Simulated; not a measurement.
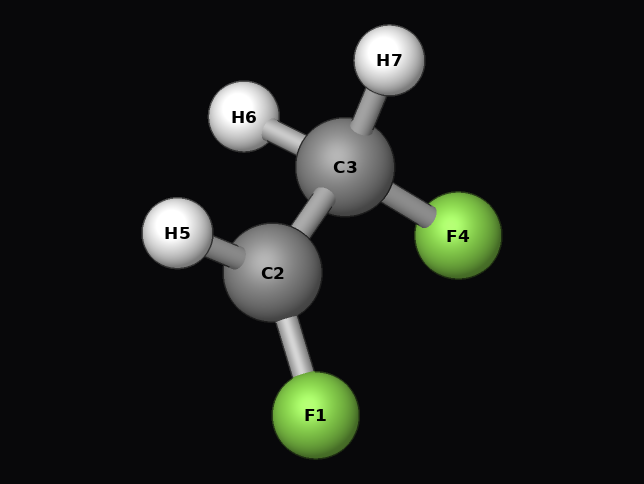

The questions are on Mulliken charges. The species has charge +1 and is a spin singlet. The geometry was computed by an optimisation with PBE0-D4/def2-TZVP. No frequency run is at hand to confirm it as a minimum. Level of theory: RKS PBE0-D4/def2-TZVP.

> Which atom carries the highest charge (most positive or least negative)?

C2 (0.32 e).

> And the lowest?

F4 (−0.10 e).

Give the Mulliken charges atom by atom.

```csv
atom,value (e)
F1,0.07
C2,0.32
C3,−0.02
F4,−0.10
H5,0.25
H6,0.24
H7,0.24
```

Mulliken values depend strongly on the basis set and can even reverse the polarity of a bond.

Run time: the PBE0-D4/def2-TZVP relaxation behind this (7 atoms in its input) needed 14 s on 2 threads of Arm Neoverse V1. The host was shared, and the program was a development build.
